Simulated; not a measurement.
## (PbS)1(PbSe)2 [001] superlattice, started as rocksalt type: phonon inputs changed

Wanted: the effect of changed and faulty phonon settings on (PbS)1(PbSe)2 [001] superlattice, started as rocksalt type.

Program: an electronic-structure code. Level of theory: DFT LDA, scalar-relativistic, plane waves, PAW. Results are calculated unless marked as measured.

The structure was built from a prototype and need not be the compound's stable phase.

## Step 1: The structure

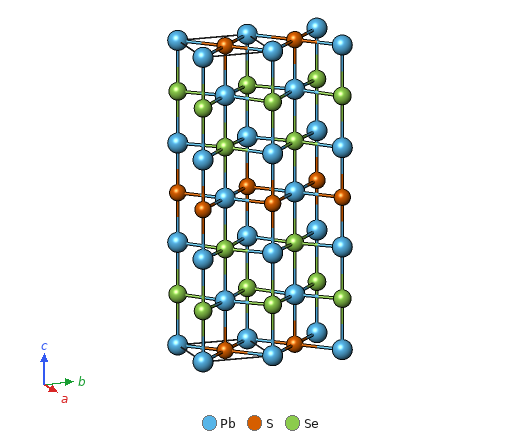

The starting structure, seen slightly off an axis (lead blue, sulfur orange, selenium green). 1×2×1 cells are drawn. This picture shows the conventional cell, with its axes. Some periodic images of atoms are drawn too.

Coordinates:

```cif
data_structure
_symmetry_space_group_name_H-M 'I4/mmm'
_symmetry_Int_Tables_number 139
_cell_length_a 4.2287
_cell_length_b 4.2287
_cell_length_c 17.9244
_cell_angle_alpha 90.000
_cell_angle_beta 90.000
_cell_angle_gamma 90.000
_cell_volume 320.53
loop_
_atom_site_label
_atom_site_type_symbol
_atom_site_symmetry_multiplicity
_atom_site_Wyckoff_symbol
_atom_site_fract_x
_atom_site_fract_y
_atom_site_fract_z
_atom_site_occupancy
Pb1 Pb 2 a 0.00000 0.00000 0.00000 1
Pb2 Pb 4 e 0.50000 0.50000 0.16303 1
S1 S 2 b 0.50000 0.50000 0.00000 1
Se1 Se 4 e 0.00000 0.00000 0.16722 1
```

## Step 2: Linear response at the zone centre

The cell comes from relaxations at this level that are not shown. The zone centre is the only wavevector solved here; it holds the modes that light can see, as far as symmetry allows. No field response is asked, and the gap on the mesh is small against the smearing.

input.yaml

```yaml
crystal:
  lattice:
    - [2.9901564609, 2.9901564609, 0.0]
    - [-2.9901564609, 2.9901564609, 0.0]
    - [2.9901564609, 0.0, 8.9622238286]
  atoms:
    - { symbol: Pb, position: [0.0, 0.0, 0.0] }
    - { symbol: Pb, position: [0.3369746693, 0.6630253307, 0.3260506614] }
    - { symbol: Pb, position: [0.6630253307, 0.3369746693, 0.6739493386] }
    - { symbol: S, position: [0.5, 0.5, 0.0] }
    - { symbol: Se, position: [0.8327765682, 0.1672234318, 0.3344468635] }
    - { symbol: Se, position: [0.1672234318, 0.8327765682, 0.6655531365] }
kpoints:
  mp_grid: { grid: [8, 8, 8] }
hamiltonian:
  xc: lda
scf:
  occupations: { method: gaussian, width: 0.1 }
output:
  eigenvalues: true
phonons:
  method: dfpt
```

The run is started by

```
$ dft run input.yaml --threads 8 --pin off --max-ram 14336MiB --backend cpu --events-out ev --progress --plain --runs-dir out
```

Numbers of over 12 decimals in the logs are rounded to 6 here.

Log:

```text
Warning: crystal.symmetry: narrowed to the stabiliser of the run's FFT grids — unitary ops 16 → 4. A phonons.method: dfpt run fills in the rows of the dynamical matrix that it does not solve by its symmetry operations, which is exact only for operations that map its FFT grids onto themselves: filled in by any other, the frequencies could depend on the order in which like atoms are typed, or, by more than the grids' own error, on where the crystal sits among the grids' points. Excluded: 12 operations. The run can therefore solve more perturbations, solve them on more k-points, or both, and cost more. [rest of the remark cut]
Engine: dft, x86_64-unknown-linux-gnu
Pseudopotentials: kind: paw
Pseudopotential: Pb, paw, valence charge 14, recommended cutoff 420 eV (normal), Pb.paw
Pseudopotential: S, paw, valence charge 6, recommended cutoff 420 eV (normal), S.paw
Pseudopotential: Se, paw, valence charge 16, recommended cutoff 420 eV (normal), Se.paw
Functional definition: SPW92
  exchange = slater_x
  correlation = pw_c
Crystal: 6 atoms, lattice volume = 160.263 Å³
Basis set: ecut = 420 eV, 3097 PW (Γ), exchange–correlation on 60×60×128 points (8 copies of the dense FFT grid, shifted against one another)
Bands: 48, of which v1, the nominal top of the filled ones, is band 40 counted from 1 (39 counted from 0)
Symmetry: 16 space group operations
k-points: 150 of 512 (irreducible under 2 space group operations, time reversal used)
Non-local potential: Pb, projectors of the file, l = 0: 2, l = 1: 2, l = 2: 2, l = 3: 2
Non-local potential: S, projectors of the file, l = 0: 2, l = 1: 2, l = 2: 2
Non-local potential: Se, projectors of the file, l = 0: 2, l = 1: 2, l = 2: 3, l = 3: 1
PAW form: soft (Blöchl's): semilocal exchange-correlation on the pseudo side does not see the compensation charge
PAW frozen core: Pb, regenerated for the run's functional, and the local potential with it (the file was generated under x = pbe(κ = 0.804, μ = 0.219515), c = pbe(β = 0.066725))
PAW frozen core: S, regenerated for the run's functional, and the local potential with it (the file was generated under x = pbe(κ = 0.804, μ = 0.219515), c = pbe(β = 0.066725))
PAW frozen core: Se, regenerated for the run's functional, and the local potential with it (the file was generated under x = pbe(κ = 0.804, μ = 0.219515), c = pbe(β = 0.066725))
PAW one-centre angular grid: Pb, 590 points (default); XC on 64 Gauss nodes
PAW one-centre angular grid: S, 110 points (default); XC on 64 Gauss nodes
PAW one-centre angular grid: Se, 590 points (default); XC on 64 Gauss nodes
Initial density: superposition of atomic densities (neutral atoms: chi_scale 0, normalization atom), corrected by the library's trained network
Initial wavefunctions: pseudopotential atomic-orbital guess
Functional: x = slater, c = lda
SCF iter   1: F=—  HF=-46446.234139 eV  |F-HF|=—  |Δ(HF+E_count)|=         —  Δρ=4.93e-3  dr2=4.37e-2  ethr=1.77e-3  ⟨swp⟩=8.7  Hψ=30668  notcnv=0
preconditioner: auto → Kerker (q_TF=auto, 2.430 Å⁻¹)  [metal: Δε(μ)=0.004 eV  Ē_g=14.307 eV  σ=0.100 eV  W_gap=0.02  n_scr=42 (ndim 8)  ℏωp=22.7 eV  f_vac=0.009  D(μ)=0.19/eV (n_scr^D=0)]
SCF iter   2: F=—  HF=-46446.222111 eV  |F-HF|=—  |Δ(HF+E_count)|=   1.20e-2  Δρ=2.73e-3  dr2=1.17e-2  ethr=5.46e-5  ⟨swp⟩=1.0  Hψ=8401  notcnv=0
SCF iter   3: F=—  HF=-46446.218724 eV  |F-HF|=—  |Δ(HF+E_count)|=   3.39e-3  Δρ=4.96e-4  dr2=8.26e-4  ethr=1.46e-5  ⟨swp⟩=2.8  Hψ=11326  notcnv=0
SCF iter   4: F=—  HF=-46446.218596 eV  |F-HF|=—  |Δ(HF+E_count)|=   1.28e-4  Δρ=1.99e-4  dr2=2.09e-4  ethr=1.03e-6  ⟨swp⟩=2.0  Hψ=8585  notcnv=0
SCF iter   5: F=—  HF=-46446.218564 eV  |F-HF|=—  |Δ(HF+E_count)|=   3.19e-5  Δρ=6.39e-5  dr2=4.69e-5  ethr=2.61e-7  ⟨swp⟩=2.0  Hψ=12633  notcnv=0
SCF iter   6: F=—  HF=-46446.218558 eV  |F-HF|=—  |Δ(HF+E_count)|=   6.16e-6  Δρ=3.81e-5  dr2=2.86e-5  ethr=5.87e-8  ⟨swp⟩=2.0  Hψ=12787  notcnv=0
SCF iter   7: F=—  HF=-46446.218550 eV  |F-HF|=—  |Δ(HF+E_count)|=   7.36e-6  Δρ=2.14e-5  dr2=4.73e-6  ethr=3.58e-8  ⟨swp⟩=2.3  Hψ=12651  notcnv=0
SCF iter   8: F=—  HF=-46446.218549 eV  |F-HF|=—  |Δ(HF+E_count)|=   1.94e-6  Δρ=8.91e-6  dr2=1.45e-7  ethr=5.91e-9  ⟨swp⟩=2.0  Hψ=8007  notcnv=0
SCF iter   9: F=—  HF=-46446.218549 eV  |F-HF|=—  |Δ(HF+E_count)|=   1.17e-8  Δρ=1.57e-6  dr2=4.73e-9  ethr=1.81e-10  ⟨swp⟩=2.0  Hψ=12671  notcnv=0
SCF iter  10: F=—  HF=-46446.218549 eV  |F-HF|=—  |Δ(HF+E_count)|=   1.68e-9  Δρ=5.69e-7  dr2=6.02e-10  ethr=5.91e-12  ⟨swp⟩=2.0  Hψ=12788  notcnv=0
SCF iter  11: F=—  HF=-46446.218549 eV  |F-HF|=—  |Δ(HF+E_count)|=  1.89e-10  Δρ=1.72e-7  dr2=5.98e-11  ethr=1.00e-12  ⟨swp⟩=2.7  Hψ=10925  notcnv=0
SCF iter  12: F=-46446.218549 eV  HF=-46446.218549 eV  |F-HF|=0.00e0  |Δ(HF+E_count)|=  1.46e-11  Δρ=5.14e-8  dr2=4.82e-12  ethr=1.00e-12  ⟨swp⟩=10.6  Hψ=38464  notcnv=0
SCF 1 converged in 12 iterations: F = -46446.218549 eV  dr2 = 4.82e-12
  greatest PAW one-centre occupation: 1.000 electrons in one spin orbital (limit 2), on the Se atom at site 5 (counted from 0), in its partial waves of l = 2
DFPT response loops at Γ: preconditioner auto → Kerker (q_TF=auto, 2.430 Å⁻¹) (partly filled bands, converged f_vac=0.007); β = 1.00, the filter's whole step (`scf.mixing.beta` (0.50) is not read by the response loops under this deck's `scf.mixing.preconditioner`; to damp them name `kerker` or `kerker_dos`, under which they read `scf.mixing.beta`, and type it under 1.00, their step now; both keys bind the ground state too); Broyden in place of MSR1
SCF converged after 12 iterations
Free energy (F): -46446.218549 eV
Harris-Foulkes:  -46446.218549 eV  (|F-HF|=0.00e0)
Internal energy: -46446.217625 eV  (E = F + TS)
E sigma→0 (E₀):  -46446.218087 eV
Entropy (-TS):   -0.000924 eV (-0.154 meV/atom)
Fermi energy:    9.230888 eV
--- Per-component energies (eV) ---
  E_band       = -895.104236
  E_kinetic    = 1211.693669
  E_local      = -8555.449773  (includes V_loc(G=0)·N_el)
  E_nonlocal   = -86.876166
  E_hartree    = 3900.901166
  E_xc         = -964.180636
  E_vxc        = -689.114582  (∫ρ·V_xc dr)
  E_paw        = -34523.909932  (= ΣΔE_a)
  E_vpaw       = -577.158408  (= ΣTr[D̂ρ^β])
  E_aug_tail   = -0.001216  (compensation charges beyond the density's cutoff)
  E_ewald      = -7432.749518
  E_core_change = 4.354781  (= ΣΔE_core)
  E_smearing   = -0.000924  (= −TS)
  E_closure    = -0.000000  (closes the sum)
  Σ components = -46446.218549   (vs F -46446.218549, Δ=0.00e0)
--- Band table (eV; the first three rows and the last of 150) ---
  k-point 0: bands = [... 36 lower, 5.9731, 7.0221, 7.0376, 7.0376, 12.8463, 13.0602, 13.0686, 13.2372, ... 4 higher]
  k-point 1: bands = [... 36 lower, 6.5481, 7.0104, 7.0104, 7.1513, 12.2130, 12.8928, 13.2849, 13.6411, ... 4 higher]
  k-point 2: bands = [... 36 lower, 6.9312, 6.9312, 7.2981, 7.5403, 11.4940, 12.7703, 12.7816, 13.5538, ... 4 higher]
  k-point 149: bands = [... 36 lower, 5.6048, 5.6225, 7.2464, 7.4557, 12.1232, 12.1263, 12.6561, 13.1969, ... 4 higher]
--- Phonons (Γ-DFPT): 12 representative perturbations + reference, on 150 of 512 k-points (Σ response iterations 39) ---
  ASR residual: 4.509e-5 → 0.000e0 eV/Å²; symmetrization residual: 1.076e-5 eV/Å²
  The last average, over the group as it would stand without the narrowing to the FFT grids, took up to 5.136e-6 eV/Å² of the zone centre's force constants
  ASR residual per site (eV/Å²): 2.49e-5 1.02e-5 1.02e-5 4.51e-5 2.78e-5 2.78e-5
  Γ frequencies (cm⁻¹): 0.00 0.00 0.00 22.46 22.46 33.48 33.48 50.05 54.96 54.96 72.88 81.99 87.31 87.31 94.32 94.32 124.53 174.46
  non-analytic LO–TO correction: not included (Born effective charges unavailable; polar crystals: no LO–TO splitting at Γ)
```

It took 2.5 min on 8 threads of Intel Xeon Platinum 8375C at 2.90GHz (Ice Lake), shared host; peak memory 3.8 GiB; 18 min of CPU time.

This step gave:

```yaml
volume_per_atom: 26.71 Å³
gap_on_the_k_mesh: 0.02706 eV
sum_rule_residual_before_enforcement: 4.51e-5 eV/Å²
point_group: 4/mmm
highest_optical_mode_at_the_zone_centre_no_lo_to_term: 174.5 cm⁻¹
lowest_optical_zone_centre_mode: 22.46 cm⁻¹
```

Without the LO-TO term. Patterns of degenerate modes are one choice out of their space. Modes at Γ, with each element's share of the kinetic energy:

```
mode  frequency (cm⁻¹)  symmetry  Pb %  S %  Se %
   1               0.0  acoustic    77    4    19
   2               0.0  acoustic    77    4    19
   3               0.0  acoustic    77    4    19
   4              22.5        Eu    76    6    18
   5              22.5        Eu    76    6    18
   6              33.5        Eg    82    0    18
   7              33.5        Eg    82    0    18
   8              50.0       A2u    30    7    62
   9              55.0        Eu    38   48    14
  10              55.0        Eu    38   48    14
  11              72.9       A1g   100    0     0
  12              82.0       A2u    93    1     6
  13              87.3        Eu    10   41    49
  14              87.3        Eu    10   41    49
  15              94.3        Eg    18    0    82
  16              94.3        Eg    18    0    82
  17             124.5       A1g     0    0   100
  18             174.5       A2u     0   88    12
```

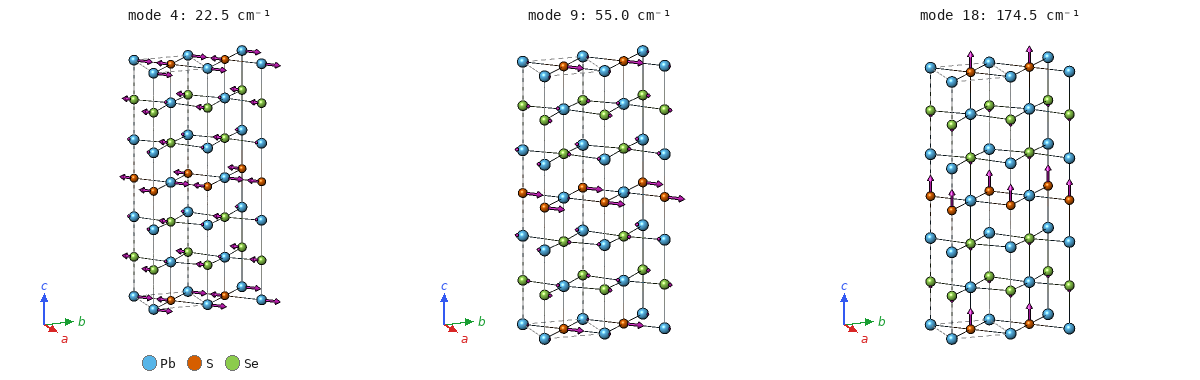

Displacement patterns of modes 4, 9 and 18 at Γ; arrows are exaggerated. 1×2×1 conventional cells are drawn. Some periodic images of atoms are drawn too.

Before it was imposed, the acoustic sum rule was missed by 4.5e-5 eV/Å². Small misses are needed for a sound result but don't prove that mesh and cutoff are converged. The lowest optical mode is real, 22.5 cm⁻¹.

## Step 3: Test: Raman on, field off

The change under test: Raman on, field off. Against the base run the input also has a cap on SCF iterations.

input.yaml, as its differences from that of step 2:

```diff
@@ -18,2 +18,3 @@
   occupations: { method: gaussian, width: 0.1 }
+  max_iter: 70
 output:
@@ -22 +23,3 @@
   method: dfpt
+  raman: true
+  dielectric: false
```

Log:

```text
Error: invalid value for `phonons.raman`: set without dielectric: true under method: dfpt — Raman tensors are formed of the response to a field; remove raman, or set dielectric: true
```

Run time: 0.02 s. Hardware: 8 threads; peak memory 0.043 GiB.

The input was rejected at the start.

The program's message: “Error: invalid value for `phonons.raman`: set without dielectric: true under method: dfpt — Raman tensors are formed of the response to a field; remove raman, or set dielectric: true”

The fault put into the input: Raman tensors without the field response.

## Step 4: Test: Fermi-Dirac smearing 0.025 eV

The change under test: Fermi-Dirac smearing 0.025 eV. Smearing changes how the states near the Fermi level or the gap screen a displacement. Against the base run the input also has a 2×2×2 q mesh.

input.yaml, the sections that differ from step 3:

```yaml
scf:
  occupations: { method: fermi_dirac, width: 0.025 }
phonons:
  method: dfpt
  qmesh: [2, 2, 2]
  temperatures: { t_max: 1000, t_step: 50 }
  qpath:
    path:
      - [[0.0, 0.0, 0.0], [0.5, 0.5, 0.0], [0.5, 0.5, 0.25], [0.5, 0.0, 0.5], [0.0, 0.0, 0.0], [0.0, 0.0, 0.5], [0.47217109, 0.0, 0.73608554]]
      - [[0.52782891, 0.0, 0.26391446], [0.0, 0.0, 0.0]]
      - [[0.5, 0.5, 0.0], [0.52782891, 0.47217109, 0.02782891]]
      - [[0.47217109, 0.47217109, 0.5], [0.0, 0.0, 0.5]]
    npoints: 10
# crystal, kpoints, hamiltonian, output: as in step 3
```

Log:

```text
Warning: phonons: the dynamical matrix that this run interpolates holds no multipole term above the dipole-dipole one, and a site of this crystal is no centre of inversion, so its interpolated transverse optical and acoustic branches and sound speeds can stay off near Gamma, and the density of states and the thermodynamics with them. What a run solves at a wave vector of phonons.qpoints, Gamma apart, where the deck admits one, is free of this, and under fd what a larger phonons.supercell samples
Warning: crystal.symmetry: narrowed to the stabiliser of the run's FFT grids — unitary ops 16 → 4. A phonons.method: dfpt run fills in the rows of the dynamical matrix that it does not solve by its symmetry operations, which is exact only for operations that map its FFT grids onto themselves: filled in by any other, the frequencies could depend on the order in which like atoms are typed, or, by more than the grids' own error, on where the crystal sits among the grids' points. Excluded: 12 operations. The run can therefore solve more perturbations, solve them on more k-points, or both, and cost more. [rest of the remark cut]
[... 8 set-up lines as in the run before ...]
Crystal: 6 atoms, lattice volume = 160.263 Å³
Basis set: ecut = 420 eV, 3097 PW (Γ), exchange–correlation on 60×60×128 points (8 copies of the dense FFT grid, shifted against one another)
Bands: 48, of which v1, the nominal top of the filled ones, is band 40 counted from 1 (39 counted from 0)
[... 1 set-up line as in the run before ...]
k-points: 150 of 512 (irreducible under 4 space group operations)
[... 7 set-up lines as in the run before ...]
[...]
SCF iter   4: F=—  HF=-46446.218261 eV  |F-HF|=—  |Δ(HF+E_count)|=   1.32e-4  Δρ=1.95e-4  dr2=2.07e-4  ethr=1.04e-6  ⟨swp⟩=2.0  Hψ=8592  notcnv=0  defer=364
SCF iter   5: F=—  HF=-46446.218230 eV  |F-HF|=—  |Δ(HF+E_count)|=   3.15e-5  Δρ=6.49e-5  dr2=4.82e-5  ethr=2.59e-7  ⟨swp⟩=2.0  Hψ=12696  notcnv=0  defer=364
SCF iter   6: F=—  HF=-46446.218225 eV  |F-HF|=—  |Δ(HF+E_count)|=   5.21e-6  Δρ=3.86e-5  dr2=2.95e-5  ethr=6.02e-8  ⟨swp⟩=2.0  Hψ=12806  notcnv=0  defer=364
SCF iter   7: F=—  HF=-46446.218217 eV  |F-HF|=—  |Δ(HF+E_count)|=   7.47e-6  Δρ=2.13e-5  dr2=4.61e-6  ethr=3.69e-8  ⟨swp⟩=2.3  Hψ=9529  notcnv=0  defer=364
SCF iter   8: F=—  HF=-46446.218215 eV  |F-HF|=—  |Δ(HF+E_count)|=   1.85e-6  Δρ=8.75e-6  dr2=1.36e-7  ethr=5.76e-9  ⟨swp⟩=2.0  Hψ=8033  notcnv=0  defer=364
SCF iter   9: F=—  HF=-46446.218215 eV  |F-HF|=—  |Δ(HF+E_count)|=   1.76e-8  Δρ=1.38e-6  dr2=3.82e-9  ethr=1.70e-10  ⟨swp⟩=2.0  Hψ=8541  notcnv=0  defer=364
SCF iter  10: F=—  HF=-46446.218215 eV  |F-HF|=—  |Δ(HF+E_count)|=   2.62e-9  Δρ=4.39e-7  dr2=4.53e-10  ethr=4.78e-12  ⟨swp⟩=2.5  Hψ=12370  notcnv=0  defer=364
[...]
SCF 1 converged in 12 iterations: F = -46446.218215 eV  dr2 = 1.40e-12
[...]
Symmetry: 4 space group operations
k-points: 150 of 512
[...]
eigensolver tolerance schedule: the retry pair's looser diagonalisation over-reported the residual by 2437576.32 of it (diagonalisation noise at an unbounded share of the residual, at the tolerance the schedule requests for it); recorded, not acted on — ethr = c·dr2/N_el stays at c = 1.0e-1
[...]
SCF 2 converged in 5 iterations: F = -46446.218215 eV  dr2 = 5.66e-13
k-points: 260 of 512 (irreducible under 1 space group operation, time reversal used)
[...]
SCF 3 converged in 7 iterations: F = -46446.217852 eV  dr2 = 1.34e-11
NSCF: frozen V_eff on 65 k-points
DFPT response loops at Γ: preconditioner auto → Resta (q_TF=auto, 2.430 Å⁻¹)  ε∞=48.1 (no band partly filled); β = 1.00, the filter's whole step (`scf.mixing.beta` (0.50) is not read by the response loops at its default; to damp them type it under 1.00, their step now; it binds the ground state too); Broyden in place of MSR1
── the response to a field inside a basis, on 14×14×8 k-points: an SCF that follows is theirs, and a resumed run solves both again ──
Bands: 41, of which v1, the nominal top of the filled ones, is band 40 counted from 1 (39 counted from 0)
k-points: 420
[...]
Eigensolver: Dense (420 Hₖ)
[...]
SCF 1 converged in 4 iterations: F = -46446.229240 eV  dr2 = 1.98e-8
DFPT response loops at Γ: preconditioner auto → Resta (q_TF=auto, 2.430 Å⁻¹)  ε∞=49.8 (no band partly filled); β = 1.00, the filter's whole step (`scf.mixing.beta` (0.50) is not read by the response loops at its default; to damp them type it under 1.00, their step now; it binds the ground state too); Broyden in place of MSR1
NSCF: frozen V_eff on 59 k-points
NSCF: frozen V_eff on 150 k-points
DFPT response loops at q = (0, 0, 0) (fractional): preconditioner auto → Kerker (q_TF=auto, 2.430 Å⁻¹) (partly filled bands, converged f_vac=0.007); β = 1.00, the filter's whole step (`scf.mixing.beta` (0.50) is not read by the response loops under this deck's `scf.mixing.preconditioner`; to damp them name `kerker` or `kerker_dos`, under which they read `scf.mixing.beta`, and type it under 1.00, their step now; both keys bind the ground state too); Broyden in place of MSR1
```

Elapsed: 5 min, on 8 threads; peak memory 8.2 GiB.

The run was cut off at the time limit after its SCF cycle had converged; no result of it is taken.

The program's message: “Warning: rende”

## Step 5: Outcome

- highest optical mode at the zone centre (no LO-TO term), base: 174 cm⁻¹
- lowest optical zone-centre mode, base: 22.5 cm⁻¹

What this shows: With Raman on, field off the run was refused at the start: Raman tensors without the field response. With Fermi-Dirac smearing 0.025 eV the run was stopped at its time limit after 300 s, which says nothing on the setting. With no gap, or one that is small against the smearing, the frequencies hang on the k mesh and the smearing, most of all near Kohn anomalies. A semilocal functional can close a gap that the real compound would have, so the metallic treatment may be an artefact of the level. Spin-orbit coupling is left out, which can matter for the heavy elements here. The starting cell was built on a prototype and not taken from a measurement, so the phase need not exist. These are harmonic frequencies at zero temperature: anharmonic shifts, linewidths and thermal expansion are left out.

[Logs are printed without paths, hosts, clocks, repeated set-up lines and the standing remarks that a program may print on its own settings, such as how far it seeks lower states.]

[Hosts, paths, dates, database ids (printed as entryN), source tags and the programs' standing remarks are cut or masked in the printed files.]
